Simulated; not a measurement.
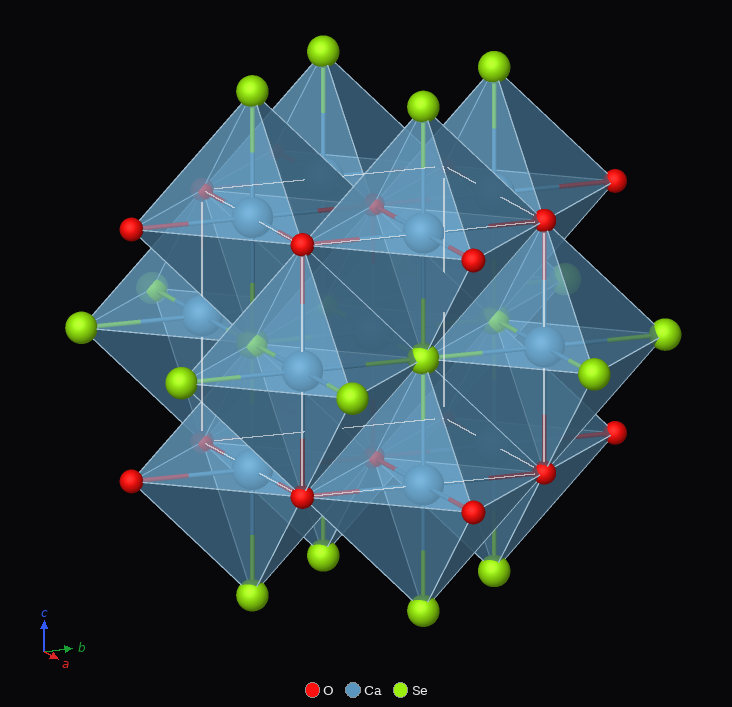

Structure drawing (polyhedral), viewed slightly off an axis. The parallelepiped is the conventional unit cell. Some neighbours outside the box are added.

Ca2SeO, space group Cmmm (No. 65), a = 5.411 Å, b = 5.572 Å, c = 5.494 Å, α = 90.00°, β = 90.00°, γ = 90.00°. The starting point was a structure type filled with these elements by a generator (whether the compound takes this form wasn't checked). The cell was then strained or its atoms displaced on purpose. The program was used for an electronic-structure calculation on it.

This one geometry was computed with an electronic-structure code (DFT, plane waves, PAW) at three levels of theory: r2SCAN, HSE06 and PBE. It was relaxed with r2SCAN and then strained.

How does the band gap change with the level of theory?

PBE: a gap of 2.05 eV, direct; r2SCAN: a gap of 2.51 eV, direct; HSE06: a gap of 3.23 eV, direct.

Collect the results in a table.

| level | cutoff (eV) | k-mesh of the run's cell | gap (eV) | pressure (GPa) |
| --- | --- | --- | --- | --- |
| r2SCAN | 500 | 6×6×6 | 2.51 | 0.1 |
| HSE06 | 420 | 4×4×4 | 3.23 | 0.3 |
| PBE | 420 | 6×6×6 | 2.05 | 1.1 |

Gaps are taken on the k-mesh, the band path or extra points of each run.

Wall time of the runs with 4 atoms in the input: PBE single point, 1.8 s; r2SCAN single point, 4.5 s; HSE06 single point, 28 s. They ran on 4 threads (processor not recorded). Each time covers all that its run computed. The program was a development build.
